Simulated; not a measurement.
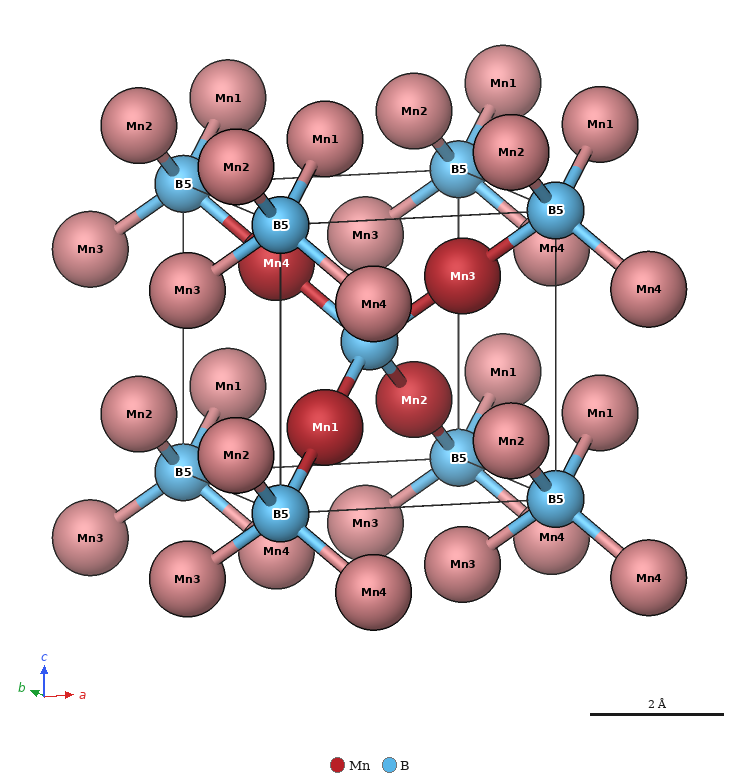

Fig. 1: The structure (ball-and-stick view of the cell of the calculation, seen slightly off an axis; neighbours outside the cell are drawn fainter; atoms are numbered from 1 in the order of the input). Near neighbours in the crystal (not all of them lie inside the picture): Mn has 2 B at 1.90 Å; B has 4 Mn at 1.90 Å.

Run report: Mn2B, single-point calculation

- system: Mn2B (Pn-3m, 6 atoms in the cell)
- method: DFT, PBE, plane waves, PAW, spin-polarised

The structure was made by a generator, so it may or may not be a known phase. Figures and captions count atoms from 1; the log counts them from 0 in places.

## The input
```yaml
crystal:
  lattice:
    - [4.3982583918, 0.0, 0.0]
    - [0.0, 4.3982583918, 0.0]
    - [0.0, 0.0, 4.3982583918]
  atoms:
    - { symbol: Mn, position: [0.25, 0.25, 0.25], spin: 2.79 }
    - { symbol: Mn, position: [0.75, 0.75, 0.25], spin: 2.79 }
    - { symbol: Mn, position: [0.75, 0.25, 0.75], spin: 2.79 }
    - { symbol: Mn, position: [0.25, 0.75, 0.75], spin: 2.79 }
    - { symbol: B, position: [0.0, 0.0, 0.0], spin: -0.21 }
    - { symbol: B, position: [0.5, 0.5, 0.5], spin: -0.21 }
basis:
  xc_grid: 4
kpoints:
  mp_grid: { grid: [8, 8, 8] }
hamiltonian:
  xc: pbe
scf:
  occupations: { method: gaussian, width: 0.1 }
output:
  forces: true
  eigenvalues: true
  stress: true
magnetization:
  spin_polarized: true
```

Launch command:
```bash
dft run input.yaml --threads 1 --pin off --max-ram 2560MiB --backend cpu --events-out ev --progress --plain --runs-dir out
```

## Output
```
Engine: dft, x86_64-unknown-linux-gnu
Pseudopotentials: kind: paw
Pseudopotential: Mn, paw, valence charge 15, recommended cutoff 420 eV (normal), Mn.paw
Pseudopotential: B, paw, valence charge 3, recommended cutoff 420 eV (normal), B.paw
Functional definition: PBE
  parameter kappa = 0.804
  parameter beta = 0.06672455060314922
  exchange = pbe_x(kappa = kappa, mu = beta*pi^2/3)
  correlation = pbe_c(beta = beta)
Crystal: 6 atoms, lattice volume = 85.083 Å³
Basis set: ecut = 420 eV, 1743 PW (Γ), exchange–correlation on 120×120×120 points (64 copies of the dense FFT grid, shifted against one another)
Bands: 47, of which v1, the nominal top of the filled ones, is band 33 counted from 1 (32 counted from 0)
Symmetry: 48 space group operations
Space group: Pn-3m (ITA 224), of the structure as read, at distance tolerance 4.4e-5 Å
Magnetic group: BNS 224.110 (UNI 1612), of the structure as read, at distance tolerance 4.4e-5 Å
k-points: 35 of 512
Non-local potential: Mn, projectors of the file, l = 0: 3, l = 1: 2, l = 2: 3, l = 3: 1
Non-local potential: B, projectors of the file, l = 0: 2, l = 1: 2, l = 2: 1
PAW form: soft (Blöchl's): semilocal exchange-correlation on the pseudo side does not see the compensation charge
PAW one-centre angular grid: Mn, 590 points (default); XC on 64 Gauss nodes
PAW one-centre angular grid: B, 110 points (default); XC on 64 Gauss nodes
Initial density: superposition of atomic densities (chi_scale 0.1, normalization cell)
Starting moments: Σ|m| = 11.58 μB on 6 of 6 sites
Initial wavefunctions: pseudopotential atomic-orbital guess
Functional: x = pbe(κ = 0.804, μ = 0.2195149727645171), c = pbe(β = 0.06672455060314922)
SCF iter   1: F=—  HF=-15888.990342 eV  |F-HF|=—  |Δ(HF+E_count)|=         —  Δρ=5.74e-2 (↑3.58e-2 ↓5.74e-2)  dr2=5.57e0  dr2_m=9.13e-1  M=10.835 μB ∫|m|=11.507 μB  β_m=0.30  ethr=3.10e-3  ⟨swp⟩=5.9  Hψ=10327  notcnv=0
Mixer restart at iter 1: flushing history
preconditioner: auto → Kerker (q_TF=auto, 2.615 Å⁻¹)  [metal: Δε(μ)=0.007 eV  Ē_g=5.812 eV  σ=0.100 eV  W_gap=0.04  n_scr=26 (ndim 8)  ℏωp=23.5 eV  f_vac=0.000  D(μ)=4.92/eV (n_scr^D=56)]
spin=Collinear: Kerker preconditioning applied to the charge; magnetization (m = ρ↑ − ρ↓) channel mixes plain (no charge-response kernel on spin).
SCF iter   2: F=—  HF=-15894.673262 eV  |F-HF|=—  |Δ(HF+E_count)|=    5.68e0  Δρ=4.80e-2 (↑3.91e-2 ↓4.80e-2)  dr2=3.19e0  dr2_m=1.08e0  M=11.636 μB ∫|m|=12.450 μB  β_m=0.65  ethr=3.10e-3  ⟨swp⟩=2.3  Hψ=5373  notcnv=0  defer=208
SCF iter   3: F=—  HF=-15901.145065 eV  |F-HF|=—  |Δ(HF+E_count)|=    6.47e0  Δρ=2.26e-2 (↑1.93e-2 ↓2.26e-2)  dr2=1.25e0  dr2_m=1.89e-1  M=11.811 μB ∫|m|=12.857 μB  β_m=0.82  ethr=3.10e-3  ⟨swp⟩=2.9  Hψ=5603  notcnv=0  defer=207
SCF iter   4: F=—  HF=-15901.553079 eV  |F-HF|=—  |Δ(HF+E_count)|=   4.08e-1  Δρ=5.70e-3 (↑3.41e-3 ↓5.70e-3)  dr2=7.15e-2  dr2_m=3.03e-3  M=11.717 μB ∫|m|=12.916 μB  β_m=0.91  ethr=1.89e-3  ⟨swp⟩=2.9  Hψ=5976  notcnv=0  defer=215
SCF iter   5: F=—  HF=-15901.631911 eV  |F-HF|=—  |Δ(HF+E_count)|=   7.88e-2  Δρ=1.33e-3 (↑1.33e-3 ↓1.12e-3)  dr2=4.82e-3  dr2_m=1.01e-4  M=11.588 μB ∫|m|=12.747 μB  β_m=0.96  ethr=1.08e-4  ⟨swp⟩=2.0  Hψ=5383  notcnv=0  defer=215
SCF iter   6: F=—  HF=-15901.632118 eV  |F-HF|=—  |Δ(HF+E_count)|=   2.07e-4  Δρ=4.46e-4 (↑3.95e-4 ↓4.46e-4)  dr2=6.23e-4  dr2_m=4.61e-6  M=11.578 μB ∫|m|=12.737 μB  β_m=0.93  ethr=7.31e-6  ⟨swp⟩=2.3  Hψ=4774  notcnv=0  defer=215
SCF iter   7: F=—  HF=-15901.632003 eV  |F-HF|=—  |Δ(HF+E_count)|=   1.14e-4  Δρ=1.85e-4 (↑1.85e-4 ↓1.15e-4)  dr2=5.83e-5  dr2_m=2.01e-6  M=11.565 μB ∫|m|=12.722 μB  β_m=0.97  ethr=9.44e-7  ⟨swp⟩=2.5  Hψ=4967  notcnv=0  defer=215
SCF iter   8: F=—  HF=-15901.632046 eV  |F-HF|=—  |Δ(HF+E_count)|=   4.29e-5  Δρ=1.42e-4 (↑1.42e-4 ↓3.62e-5)  dr2=1.89e-5  dr2_m=2.81e-6  M=11.566 μB ∫|m|=12.723 μB  β_m=0.98  ethr=8.84e-8  ⟨swp⟩=2.0  Hψ=4337  notcnv=0  defer=215
SCF iter   9: F=—  HF=-15901.632046 eV  |F-HF|=—  |Δ(HF+E_count)|=   2.39e-7  Δρ=2.91e-5 (↑2.70e-5 ↓2.91e-5)  dr2=2.92e-7  dr2_m=5.72e-7  M=11.568 μB ∫|m|=12.724 μB  β_m=0.98  ethr=2.86e-8  ⟨swp⟩=2.0  Hψ=4488  notcnv=0  defer=215
SCF iter  10: F=—  HF=-15901.632046 eV  |F-HF|=—  |Δ(HF+E_count)|=   6.04e-8  Δρ=1.38e-5 (↑1.38e-5 ↓6.81e-6)  dr2=2.16e-7  dr2_m=2.54e-8  M=11.567 μB ∫|m|=12.724 μB  β_m=0.96  ethr=4.42e-10  ⟨swp⟩=2.5  Hψ=5446  notcnv=0  defer=215
SCF iter  11: F=—  HF=-15901.632046 eV  |F-HF|=—  |Δ(HF+E_count)|=   3.56e-8  Δρ=1.26e-6 (↑1.26e-6 ↓9.46e-7)  dr2=3.30e-9  dr2_m=1.23e-10  M=11.567 μB ∫|m|=12.724 μB  β_m=0.98  ethr=3.27e-10  ⟨swp⟩=2.1  Hψ=4341  notcnv=0  defer=215
SCF iter  12: F=-15901.632046 eV  HF=-15901.632046 eV  |F-HF|=2.22e-10  |Δ(HF+E_count)|=  1.31e-10  Δρ=3.37e-7 (↑3.37e-7 ↓3.13e-7)  dr2=4.33e-10  dr2_m=1.39e-12  M=11.567 μB ∫|m|=12.724 μB  ethr=5.00e-12  ⟨swp⟩=8.5  Hψ=11911  notcnv=0
SCF 1 converged in 12 iterations: F = -15901.632046 eV  dr2 = 4.33e-10
  greatest PAW one-centre occupation: 1.001 electrons in one spin orbital (limit 2), on the Mn atom at site 1 (counted from 0), in its partial waves of l = 1
```

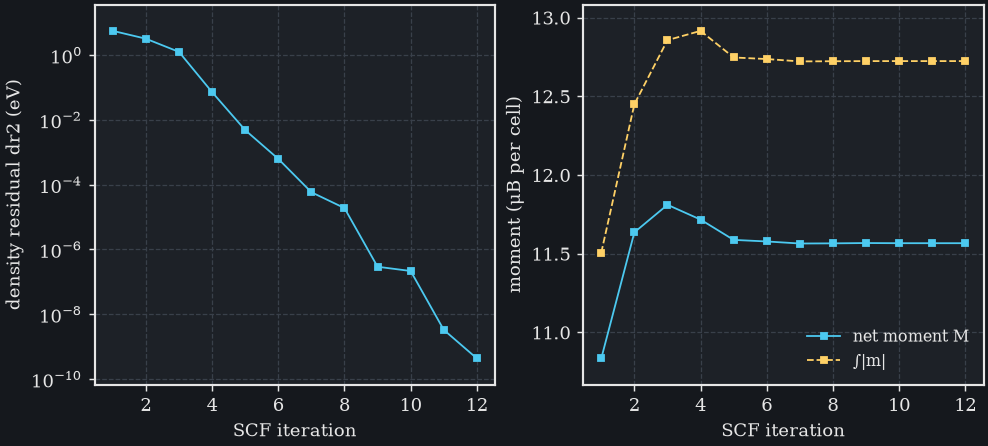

Fig. 2: Convergence of the self-consistent field: density residual dr2 and magnetic moment against the SCF iteration. The residual falls at every step. The net moment goes from 10.8 to 11.6 μB per cell.

```
SCF converged after 12 iterations
Magnetization: 11.5673 μB (38.7836 up, 27.2164 down)
Absolute magnetization: 12.7243 μB (∫|ρ↑−ρ↓|, with the PAW one-centre terms)
Spin contamination: 0.3321 ħ² per cell (⟨S²⟩ above its minimum at these occupations)
Per-site moments (μB) at R_I (Å): [(2.533434858959311, 0.7856069718145463), (2.5334348589593105, 0.7856069718145462), (2.5334348589593088, 0.7856069718145462), (2.5334348589593105, 0.7856069718145462), (-0.19077914942624088, 0.7856069718145462), (-0.19077914942624088, 0.7856069718145463)]
Free energy (F): -15901.632046 eV
Harris-Foulkes:  -15901.632046 eV  (|F-HF|=2.22e-10)
Internal energy: -15901.612830 eV  (E = F + TS)
E sigma→0 (E₀):  -15901.622438 eV
Entropy (-TS):   -0.019216 eV (-3.203 meV/atom)
Fermi energy:    10.735429 eV
--- Per-component energies (eV) ---
  E_band       = -1150.661705
  E_kinetic    = 1308.922257
  E_local      = -8880.253525  (includes V_loc(G=0)·N_el)
  E_nonlocal   = 1010.550511
  E_hartree    = 3639.274327
  E_xc         = -511.968348
  E_vxc        = -648.621808  (∫ρ·V_xc dr)
  E_paw        = -5369.853079  (= ΣΔE_a)
  E_vpaw       = -1219.806211  (= ΣTr[D̂ρ^β])
  E_aug_tail   = -0.000041  (compensation charges beyond the density's cutoff)
  E_ewald      = -7098.284932
  E_smearing   = -0.019216  (= −TS)
  E_closure    = -0.000000  (closes the sum)
  Σ components = -15901.632046   (vs F -15901.632046, Δ=0.00e0)
--- Forces (eV/Å), atoms counted from 1 ---
  atom   1  Mn     0.00000000     0.00000000    -0.00000000
  atom   2  Mn     0.00000000    -0.00000000     0.00000000
  atom   3  Mn     0.00000000    -0.00000000     0.00000000
  atom   4  Mn     0.00000000     0.00000000    -0.00000000
  atom   5  B     -0.00000000     0.00000000     0.00000000
  atom   6  B      0.00000000     0.00000000    -0.00000000
  max |Σ_I F_I| component: 6.94e-18 eV/Å
--- Stress (GPa, compression-positive) ---
        0.002332       0.000000       0.000000
        0.000000       0.002332       0.000000
        0.000000       0.000000       0.002332
  P = ⅓ Tr σ = 0.0023 GPa (0.023 kbar)
--- Band table (eV; the first three rows and the last of 70) ---
  k-point 0 ↑: bands = ["-69.5852", "-69.5750", "-69.5750", "-69.5750", "-38.4916", "-38.4916", "-38.4545", "-38.4545", "-38.4545", "-38.4403", "-38.4403", "-38.4403", "-38.1504", "-38.0927", "-38.0927", "-38.0927", "1.6166", "5.9907", "5.9907", "5.9907", "6.0588", "7.0606", "7.8557", "7.8557", "8.3749", "8.3749", "8.3749", "9.2944", "9.2944", "9.7582", "9.7582", "9.7582", "9.8183", "9.8183", "9.8183", "10.0647", "10.0647", "10.0647", "11.8013", "11.8013", "12.2506", "12.2506", "12.2506", "13.8183", "13.8183", "13.8183", "19.6515"]
  k-point 1 ↑: bands = ["-69.5848", "-69.5754", "-69.5750", "-69.5750", "-38.4901", "-38.4896", "-38.4559", "-38.4541", "-38.4541", "-38.4422", "-38.4406", "-38.4406", "-38.1482", "-38.0949", "-38.0928", "-38.0928", "1.7216", "5.3882", "6.0800", "6.0800", "6.5497", "7.1104", "7.8614", "7.8948", "8.3615", "8.3615", "8.3804", "9.2362", "9.3115", "9.6065", "9.6065", "9.7395", "9.7542", "9.7542", "9.8067", "9.8462", "10.0248", "10.0248", "11.1668", "12.1747", "12.1814", "12.4877", "12.4877", "13.8068", "13.8068", "14.7693", "18.9865"]
  k-point 2 ↑: bands = ["-69.5837", "-69.5765", "-69.5750", "-69.5750", "-38.4861", "-38.4841", "-38.4599", "-38.4530", "-38.4530", "-38.4478", "-38.4416", "-38.4416", "-38.1421", "-38.1013", "-38.0930", "-38.0930", "2.0301", "4.6626", "6.3396", "6.3396", "6.9723", "7.2538", "7.8768", "8.0135", "8.2411", "8.2411", "8.3629", "9.0872", "9.2749", "9.2749", "9.3329", "9.3604", "9.6424", "9.6424", "9.6801", "9.6884", "9.9949", "9.9949", "10.6225", "11.9744", "12.9583", "12.9583", "12.9908", "13.7756", "13.7756", "16.4886", "17.7289"]
  k-point 34 ↓: bands = ["-66.3554", "-66.3543", "-66.3543", "-66.3543", "-35.5930", "-35.5217", "-35.5217", "-35.5217", "-35.0439", "-35.0439", "-35.0439", "-34.9890", "-34.9890", "-34.9869", "-34.9869", "-34.9869", "3.2085", "5.0481", "7.2040", "7.2040", "7.2040", "8.6678", "8.6678", "8.6678", "9.8818", "9.8818", "9.8818", "11.2444", "11.2444", "11.8548", "11.8548", "11.8548", "12.5059", "12.5059", "12.5059", "12.8846", "12.8846", "12.8846", "13.1748", "13.1748", "14.4905", "14.5346", "14.5346", "14.5346", "17.4130", "17.4130", "17.4130"]
```

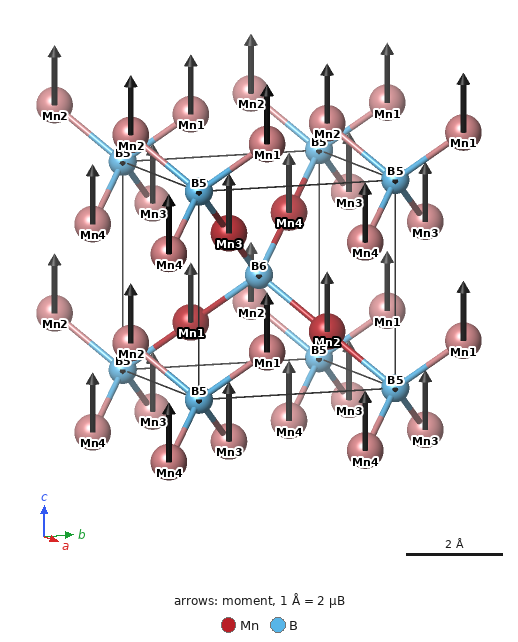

Fig. 3: Magnetic moments of the sites as black arrows (ball-and-stick view of the cell of the calculation, seen slightly off an axis; neighbours outside the cell are drawn fainter; atoms are numbered from 1 in the order of the input); small moments hardly show. The run is collinear, so the axis drawn is arbitrary. Site moments: all 4 Mn atoms (2.53 μB); B5, B6 (−0.19 μB). They are counted near the atoms and needn't add up to the moment of the cell.

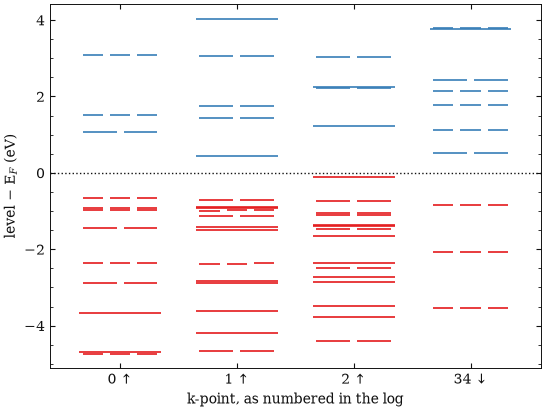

Fig. 4: Kohn–Sham levels near the Fermi level (dotted) at the few k-points that the log prints; levels within 0.02 eV of each other stand side by side. The system is metallic on the full mesh.

## Key numbers

```tsv
quantity	value
outcome	converged
space group (tolerance 0.01 Å)	Pn-3m (224)
electrons treated	66
free energy	−15901.6320 eV
Fermi energy	10.735 eV
gap on the k-point mesh	none (metallic)
net moment of the cell	11.57 μB
integrated absolute moment	12.72 μB
pressure	0.00 GPa
largest force (length of the vector)	under 0.001 eV/Å
hardware	1 thread of Intel Xeon (Granite Rapids), 128 GiB of memory available, shared host
wall time	13 s
peak memory	0.63 GiB
```

## Remarks

Settings chosen away from the usual ones: basis.xc_grid set to 4; basis.ecutwfc removed.
